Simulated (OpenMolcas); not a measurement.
Excited-state calculation of BH$_{4}$ (charge −1) (part 1 of 4)

The run: excited-state calculation of BH$_{4}$, charge −1. Method and program: CASSCF/ANO-R2, sfX2C (OpenMolcas 26.06).

The geometry comes from this level: GFN2-xTB.

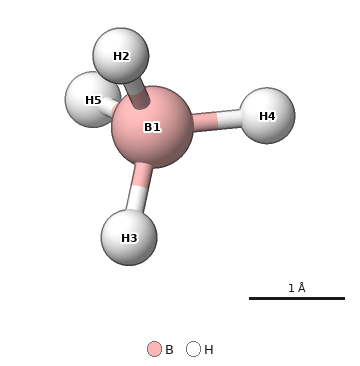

Fig. 1: The structure as given in the input (ball-and-stick view, seen at a tilt; atoms are numbered from 1 in the order of the input). Bond lengths as drawn: B–H 1.23 Å.

## Summary

| quantity | value |
| --- | --- |
| outcome | converged |
| total energy | −27.021187 hartree |
| CASSCF energy | −27.021187 hartree |
| basis functions | 89 |
| hardware | 1 thread of Arm Neoverse V1, 24 GiB of memory available, shared host |
| wall time | 14 s |
| peak memory | 0.37 GiB |

## Input file
```
&GATEWAY
  XBAS
  B.ANO-R0
  H.ANO-R0
  End of Basis
  ZMAT
  B1
  H2 1 1.228162
  H3 1 1.228559 2 109.50082
  H4 1 1.229057 2 109.46362 3 -119.99098
  H5 1 1.229359 2 109.45086 4 -120.05649
  End of ZMAT
  Finite
  RX2C

&SEWARD

&RASSCF
  FileOrb=$CurrDir/step1.ScfOrb
  Spin=1
  Nactel=8 0 0
  Inactive=1
  Ras2=8
  CIRoot=3 3 1
  OrbListing=Nothing
>>> COPY $Project.RunFile RUNFIL1
>>> COPY $Project.RasOrb INPORB

&GATEWAY
  XBAS
  B.ANO-R2
  H.ANO-R2
  End of Basis
  ZMAT
  B1
  H2 1 1.228162
  H3 1 1.228559 2 109.50082
  H4 1 1.229057 2 109.46362 3 -119.99098
  H5 1 1.229359 2 109.45086 4 -120.05649
  End of ZMAT
  RICD
  Finite
  RX2C

&SEWARD
>>> COPY $Project.RunFile RUNFIL2

&EXPBAS

&RASSCF
  FileOrb=$Project.ExpOrb
  Spin=1
  Nactel=8 0 0
  Inactive=1
  Ras2=8
  CIRoot=3 3 1
  OrbListing=NoCore
  OrbAppear=Compact
```

Command:
```bash
export MOLCAS_MEM=1860
pymolcas step2.inp > step2.log
```

## The program's output
```
--- Start Module: gateway ---

                                              &GATEWAY

                       available to each process: 1.9 GB of memory, 1 thread

++    Symmetry information:
      ---------------------

                    Character Table for C1

                             E
                    a        1  x, y, xy, Rz, z, xz, Ry, yz, Rx, I
--

++    Basis set information:
      ----------------------

      Basis set label: B.ANO-R...2S1P.

      Electronic valence basis set:
      ------------------
      Associated Effective Charge   5.000000 au
      Associated Actual Charge      5.000000 au
      Nuclear Model: Finite nucleus - Gaussian distribution
        Gaussian exponent, Xi/bohr**(-2):  7.11787E+08

      Shell  nPrim  nBasis  Cartesian Spherical Contaminant
         s      12       2        X
         p       7       1        X

      Basis set label: H.ANO-R...1S.

      Electronic valence basis set:
      ------------------
      Associated Effective Charge   1.000000 au
      Associated Actual Charge      1.000000 au
      Nuclear Model: Finite nucleus - Gaussian distribution
        Gaussian exponent, Xi/bohr**(-2):  2.12482E+09

      Shell  nPrim  nBasis  Cartesian Spherical Contaminant
         s       7       1        X
--

++    Molecular structure info:
      -------------------------

                    ************************************************
                    **** Cartesian Coordinates / bohr, angstrom ****
                    ************************************************

     Center  Label                x              y              z                     x              y              z
        1      B1               0.000000       0.000000       0.000000              0.000000       0.000000       0.000000
        2      H2               0.000000       0.000000       2.320890              0.000000       0.000000       1.228162
        3      H3               2.188463       0.000000      -0.775011              1.158085       0.000000      -0.410118
        4      H4              -1.094628       1.896641      -0.773903             -0.579252       1.003659      -0.409532
        5      H5              -1.093710      -1.897991      -0.773606             -0.578766      -1.004373      -0.409374

                    ***************************************
                    *    InterNuclear Distances / bohr    *
                    ***************************************

               1 B1            2 H2            3 H3            4 H4            5 H5
    1 B1       0.000000
    2 H2       2.320890        0.000000
    3 H3       2.321640        3.791302        0.000000
    4 H4       2.322581        3.791200        3.791561        0.000000
    5 H5       2.323152        3.791368        3.791441        3.794631        0.000000

                    *******************************************
                    *    InterNuclear Distances / angstrom    *
                    *******************************************

               1 B1            2 H2            3 H3            4 H4            5 H5
    1 B1       0.000000
    2 H2       1.228162        0.000000
    3 H3       1.228559        2.006271        0.000000
    4 H4       1.229057        2.006217        2.006408        0.000000
    5 H5       1.229359        2.006305        2.006344        2.008032        0.000000

                    **************************************
                    *    Valence Bond Angles / degree    *
                    **************************************
                          Atom centers                 Phi
                      2 H2       1 B1       3 H3       109.50
                      2 H2       1 B1       4 H4       109.46
                      2 H2       1 B1       5 H5       109.45
                      3 H3       1 B1       4 H4       109.45
                      3 H3       1 B1       5 H5       109.43
                      4 H4       1 B1       5 H5       109.53
--

            Nuclear Potential Energy             10.19533505 au

--- Stop Module: gateway /rc=_RC_ALL_IS_WELL_ ---

--- Start Module: seward ---

                                              &SEWARD

                       available to each process: 1.9 GB of memory, 1 thread

               SEWARD will generate:
                  Multipole Moment integrals up to order  2
                  Kinetic Energy integrals
                  Nuclear Attraction integrals (finite nuclei - Gaussian type)
                  One-Electron Hamiltonian integrals
                  Velocity integrals
                  Relativistic X2C integrals
                  Orbital angular momentum around (  0.0000  -0.0001  -0.0001 )
                  Velocity quadrupole around (  0.0000  -0.0001  -0.0001 )
                  Two-Electron Repulsion integrals

                   Integrals are discarded if absolute value <: 1.00E-14
                   Integral cutoff threshold is set to       <: 1.00E-16

            Nuclear Potential Energy             10.19533505 au

      Basis set specifications :
      Symmetry species         a
      Basis functions            9

--- Stop Module: seward /rc=_RC_ALL_IS_WELL_ ---

--- Start Module: rasscf ---

                                              &RASSCF

                       available to each process: 1.9 GB of memory, 1 thread

      Header of the ONEINT file:
      --------------------------

      OrdInt status: non-squared

      Cartesian coordinates in angstrom:
      -----------------------------------------------------
      No.  Label        X            Y            Z
      -----------------------------------------------------
       1   B1         0.00000000   0.00000000   0.00000000
       2   H2         0.00000000   0.00000000   1.22816200
       3   H3         1.15808482   0.00000000  -0.41011800
       4   H4        -0.57925220   1.00365910  -0.40953195
       5   H5        -0.57876623  -1.00437333  -0.40937443
      -----------------------------------------------------
      Nuclear repulsion energy =   10.19533505

++    Wave function specifications:
      -----------------------------

      Number of closed shell electrons           2
      Number of electrons in active shells       8
      Max number of holes in RAS1 space          0
      Max nr of electrons in RAS3 space          0
      Number of inactive orbitals                1
      Number of active orbitals                  8
      Number of secondary orbitals               0
      Spin quantum number                      0.0
      State symmetry                             1
--

++    Orbital specifications:
      -----------------------

      Symmetry species                           1
                                                 a
      Frozen orbitals                            0
      Inactive orbitals                          1
      Active orbitals                            8
      RAS1 orbitals                              0
      RAS2 orbitals                              8
      RAS3 orbitals                              0
      Secondary orbitals                         0
      Deleted orbitals                           0
      Number of basis functions                  9
--

++    CI expansion specifications:
      ----------------------------

      Number of CSFs                          1764
      Number of spin combinations             2485
      Number of determinants                  4900
      Number of root(s) required                 3
      Root chosen for geometry opt.              3
      CI roots used                              1     2     3
      weights                                0.333 0.333 0.333
      highest root included in the CI            3
      max. size of the explicit Hamiltonian    200
--

++    Optimization specifications:
      ----------------------------

      RASSCF algorithm: Conventional
      Maximum number of macro iterations       200
      Maximum number of SX iterations          100
      Threshold for RASSCF energy            1.000E-08
      Threshold for max MO rotation          1.000E-01
      Threshold for max BLB element          1.000E-04
      Level shift parameter                  5.000E-01
      Make Quasi-Newton update
--

      The MO-coefficients are taken from the file:
      step1.ScfOrb
      Title: SCF orbitals

      Total molecular charge   -1.00

      ************************************************************************************************************************
      *                                            Wave function control section                                             *
      ************************************************************************************************************************

                                         RASSCF iterations: Energy and convergence statistics
                                         ----------------------------------------------------

          iter iter root      energy       change     param      element    value   shift minimum  type update hh:mm:ss
 Nr of preliminary CI iterations:   4
        1   1    6    0   -26.49906059    0.00E+00  -1.74E-02    1   6 1  5.90E-03*  0.00   0.00    SX    NO    0:00:00
        2   1    6    0   -26.49911664   -5.60E-05*  1.72E-03    1   6 1 -3.17E-04*  0.00   0.00    SX    NO    0:00:00
        3   1    4    0   -26.49911717   -5.33E-07*  1.87E-04    1   6 1 -5.94E-05   0.00   0.00    SX    NO    0:00:00
        4  13    5    0   -26.49918124   -6.41E-05* -1.30E-03    1   9 1  1.71E-03*  0.00   0.00    SX    NO    0:00:00
        5   1    4    0   -26.49918241   -1.17E-06* -1.82E-04    1   9 1  1.67E-04*  0.00   1.11    QN   YES    0:00:00
        6   9    5    0   -26.49918252   -1.10E-07*  1.01E-03    1   9 1  1.55E-04*  0.00   1.05    QN   YES    0:00:00
        7   9    5    0   -26.49918196    5.58E-07*  6.41E-04    1   8 1  1.78E-03*  0.00   0.09    LS   YES    0:00:00
        8   3    5    0   -26.49918246   -5.05E-07* -3.83E-04    1   8 1  6.78E-04*  0.00   1.38    QN   YES    0:00:00
        9   1    5    0   -26.49918246    2.37E-09   2.75E-04    1   8 1  3.72E-04*  0.00   0.48    SX   YES    0:00:00
       10   1    5    0   -26.49918254   -7.37E-08*  1.50E-04    1   8 1  1.24E-04*  0.00   1.55    LS   YES    0:00:00
       11   1    4    0   -26.49918255   -1.05E-08* -1.60E-05    1   9 1  1.75E-05   0.00   1.00    QN   YES    0:00:00
       12   1    3    0   -26.49918255   -1.42E-10  -2.31E-06    1   9 1  2.91E-06   0.00   1.15    QN   YES    0:00:00
      Convergence after 12 iterations
       13   1    3    0   -26.49918255   -2.79E-12  -2.31E-06    1   8 1 -1.35E-07   0.00   1.15    QN   YES    0:00:00

      ************************************************************************************************************************
                                                      Wave function printout:
                       occupation of active orbitals, and spin coupling of open shells (u,d: Spin up or down)
      ************************************************************************************************************************

      Note: transformation to natural orbitals
      has been made, which may change the order of the CSFs.

      printout of CI-coefficients larger than  0.05 for root  1
      energy=     -26.789037
      conf/sym  11111111     Coeff  Weight
             1  22220000  -0.97811 0.95669
            32  22ud0ud0  -0.05944 0.00353
            45  2u2d0u0d   0.05115 0.00262
            49  u22dud00   0.05642 0.00318
            63  22020020   0.06446 0.00416
            81  u2d2u0d0  -0.05906 0.00349
            97  20220002   0.05891 0.00347
           104  ud22u00d   0.05617 0.00316

      printout of CI-coefficients larger than  0.05 for root  2
      energy=     -26.354331
      conf/sym  11111111     Coeff  Weight
             2  222ud000   0.94342 0.89004
             6  22u2d000  -0.21963 0.04824
            23  22200020   0.05358 0.00287
            27  22200002  -0.05725 0.00328
            32  22ud0ud0  -0.05834 0.00340
            45  2u2d0u0d  -0.05590 0.00313
            58  22022000  -0.05937 0.00353
            88  20222000   0.05060 0.00256
           220  220ud020  -0.05831 0.00340
           291  202ud002  -0.05357 0.00287

      printout of CI-coefficients larger than  0.05 for root  3
      energy=     -26.354180
      conf/sym  11111111     Coeff  Weight
             2  222ud000  -0.21877 0.04786
             6  22u2d000  -0.94718 0.89715
            28  22ud2000   0.06058 0.00367
            62  22020ud0   0.07826 0.00612
            75  2ud20u0d   0.05801 0.00337
           451  20u2d002   0.05923 0.00351

      Natural orbitals and occupation numbers for root  1
      sym 1:   1.980940   1.978345   1.978304   1.978317   0.021780   0.020777   0.020790   0.020745

      Natural orbitals and occupation numbers for root  2
      sym 1:   1.981682   1.969040   1.966977   1.003296   0.994383   0.021679   0.032318   0.030624

      Natural orbitals and occupation numbers for root  3
      sym 1:   1.981925   1.976977   1.048531   1.971224   0.939474   0.031331   0.024735   0.025802

      ************************************************************************************************************************
      *                                                    Final results                                                     *
      ************************************************************************************************************************

++    Final optimization conditions:
      ------------------------------

      Average CI energy                             -26.49918255
      RASSCF energy for state  3                    -26.35417955
      Super-CI energy                                -0.00000000
      RASSCF energy change                            0.00000000
      Max change in MO coefficients               2.312E-06
      Max non-diagonal density matrix element    -2.310E-06
      Maximum BLB matrix element                 -1.352E-07
      (orbital pair   1,   8 in symmetry   1)
      Norm of electronic gradient            6.510E-03
--

      Final state energy(ies):
      ------------------------

::    RASSCF root number  1 Total energy:    -26.78903662
::    RASSCF root number  2 Total energy:    -26.35433146
::    RASSCF root number  3 Total energy:    -26.35417955
      Von Neumann Entropy (Root   1) =  0.33665

      Mulliken population analysis for root number:  1
      -----------------------------------------------

++    Molecular charges:
      ------------------

      Mulliken charges per centre
      ---------------------------

                B1      H2      H3      H4      H5
      Total    5.9241  1.0185  1.0188  1.0192  1.0194

      N-E     -0.9241 -0.0185 -0.0188 -0.0192 -0.0194

      Total electronic charge=   10.000000

      Total            charge=   -1.000000
--

      Expectation values of various properties for root number:  1
      -----------------------------------------------------------

++    Molecular properties:
      ---------------------

      Charge (e):
                      =   -1.0000
      Dipole Moment (debye):
      Origin of the operator (angstrom)=    0.0000   -0.0000   -0.0001
                   X=  1.3350E-03               Y=  5.7406E-04               Z=  1.9062E-03           Total=  2.3970E-03
      Center of Charge (angstrom)
                     X=   -0.00027349               Y=   -0.00016737               Z=   -0.00045465
      Quadrupole Moment (debye*angstrom):
      Origin of the operator (angstrom)=    0.0000   -0.0000   -0.0001
                  XX= -2.1619E+01              XY= -5.1315E-04              XZ= -1.2595E-03              YY= -2.1619E+01
                  YZ= -2.7344E-04              ZZ= -2.1616E+01
      In traceless form (debye*angstrom)
                  XX= -1.1703E-03              XY= -7.6972E-04              XZ= -1.8893E-03              YY= -1.7368E-03
                  YZ= -4.1017E-04              ZZ=  2.9071E-03
--

      LoProp population analysis for root number:  1
      -----------------------------------------------

++    LoProp analysis:
      ----------------

++    Static properties:
      ------------------

      LoProp Charges per center

                   B1       H2       H3       H4       H5
      Nuclear      5.0000   1.0000   1.0000   1.0000   1.0000
      Electronic  -6.0704  -0.9821  -0.9823  -0.9825  -0.9827

      Total       -1.0704   0.0179   0.0177   0.0175   0.0173
--

      Natural Bond Order analysis for root number:  1
```
